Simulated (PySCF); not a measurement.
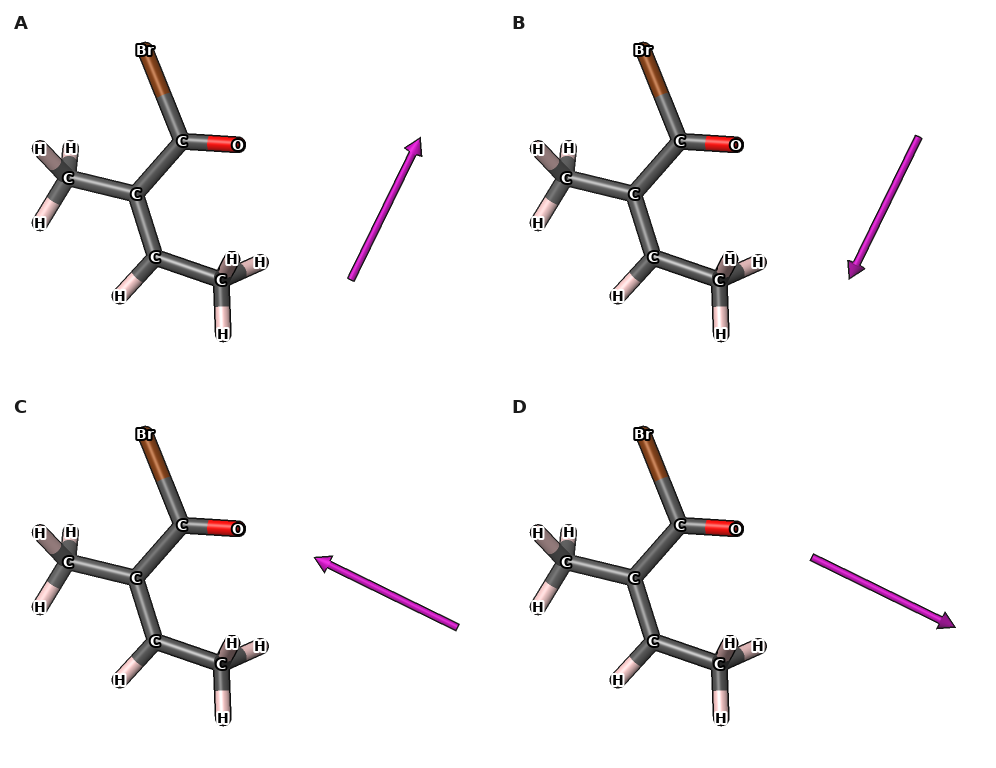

The same molecule four times, each with an arrow. The geometry was computed by an optimisation with GFN2-xTB. No frequency run is at hand to confirm it as a minimum. Level of theory: B3LYP/pcJ-1 (pcSseg-1 on Br), gas phase (PySCF 2.14.0).

> Which arrow points along the dipole moment, from the negative to the positive end?

B. The dipole moment is 3.66 D.

The geometry is semi-empirical. Around Br such bond lengths and angles can be off by a tenth of an ångström or more and by several degrees, and values that hang on the shape move with them.

Time and hardware: the PySCF run behind this (14 atoms in its input) took 2 min of wall time on one thread (processor not recorded).
